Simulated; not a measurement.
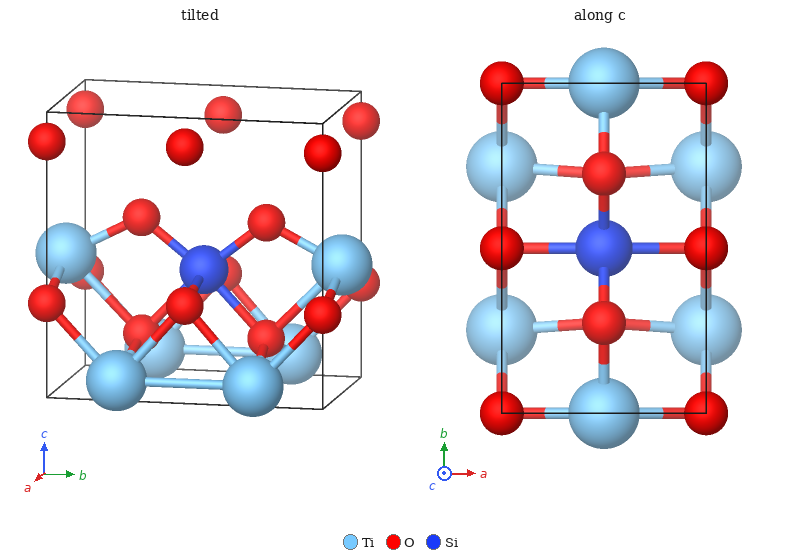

We look at a ball-and-stick model of the crystal slightly off an axis and along the c axis. The frame is the conventional unit cell; atoms at its boundary are shown with their periodic copies.

Ti₃SiO₈, space group Pmm2 (No. 25), a = 3.639 Å, b = 5.878 Å, c = 6.048 Å, α = 90.00°, β = 90.00°, γ = 90.00°. The initial geometry was a structure type filled with these elements by a generator (whether the compound takes this form wasn't checked). Earlier steps of the study, as a rule a relaxation of our own, may have changed the cell and positions, so they can lie some per cent off the listed ones. It was run through an electronic-structure code as a DFT input.

This one geometry was computed with an electronic-structure code (DFT, plane waves, PAW) at four levels of theory: HSE06, r2SCAN, PBE0 and PBE. It was relaxed beforehand with r2SCAN.

**Which level gives the highest pressure at this volume, and what does that say about its equilibrium volume?**

Highest: PBE (5.4 GPa), which points to the largest equilibrium volume. Lowest, with the smallest volume: HSE06 (-2.2 GPa) and PBE0 (-2.3 GPa). Levels within 0.5 GPa of each other can't be told apart.

**How does the band gap change with the level of theory?**

PBE: a gap of 2.94 eV, indirect; r2SCAN: a gap of 3.29 eV, indirect; HSE06: a gap of 4.53 eV, indirect; PBE0: a gap of 5.29 eV, indirect.

**Collect the results in a table.**

| level | cutoff (eV) | k-mesh of the run's cell | gap (eV) | pressure (GPa) |
| --- | --- | --- | --- | --- |
| HSE06 | 420 | 4×4×4 | 4.53 | -2.2 |
| r2SCAN | 500 | 8×4×4 | 3.29 | 0.0 |
| PBE0 | 420 | 4×4×4 | 5.29 | -2.3 |
| PBE | 420 | 8×4×4 | 2.94 | 5.4 |

Gaps are taken on the k-mesh, the band path or extra points of each run.

Wall-clock times with 12 atoms in the input: PBE band structure, 6.3 s; r2SCAN single point, 8.8 s; PBE0 single point, 72 s; HSE06 single point, 96 s. They ran on one NVIDIA H100 GPU, with 2 threads of AMD EPYC 7R13 (Zen 3). This isn't a like-for-like benchmark. The hosts were shared with other jobs. The program was a development build.
